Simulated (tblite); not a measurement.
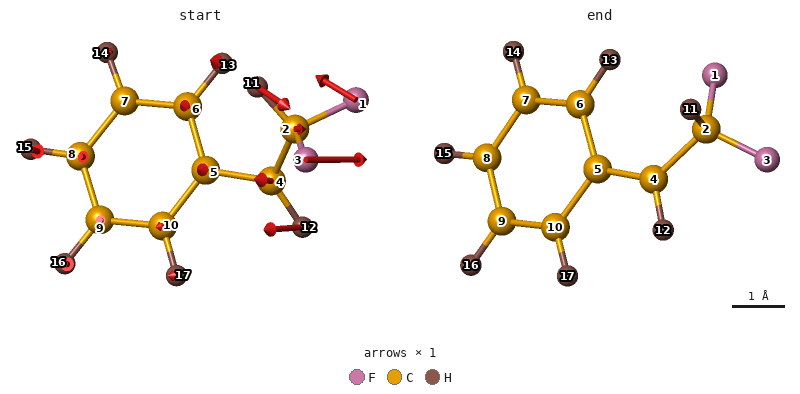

The structure of C$_{8}$H$_{7}$F$_{2}$ (charge +1) before (left) and after (right) a relaxation, at one scale. The red arrows give the displacements, at their true length.

Style: ball-and-stick. Shown at a tilt.

These are results of tblite, GFN2-xTB geometry optimisation, gas phase, not measurements. 

### Summarise the run.

Over 112 geometry steps the energy falls by 1.010 eV. The largest move after the best rigid fit is that of F3, 1.73 Å. By element the largest moves are F 1.73 Å, H 1.29 Å, C 0.54 Å. Near-neighbour distances that change, for instance: C4–C5 1.461 → 1.372 Å, C2–F3 1.421 → 1.340 Å, C5–C10 1.380 → 1.441 Å, F1–C2 1.386 → 1.342 Å. Bond angles that change, for instance: C2–C4–C5 118.3° → 129.1°, C2–C4–H12 121.0° → 111.9°, F1–C2–C4 110.4° → 115.0°. Among other motions, torsion angles change about C2–C4 by about 95°, C4–C5 by about 45°.

Run time: the GFN2-xTB geometry optimisation behind this (17 atoms in its input) took 2 s of wall time on one thread of Intel Xeon at 2.7 GHz, with a peak memory of 0.18 GiB. The host was shared, so the time is rough.
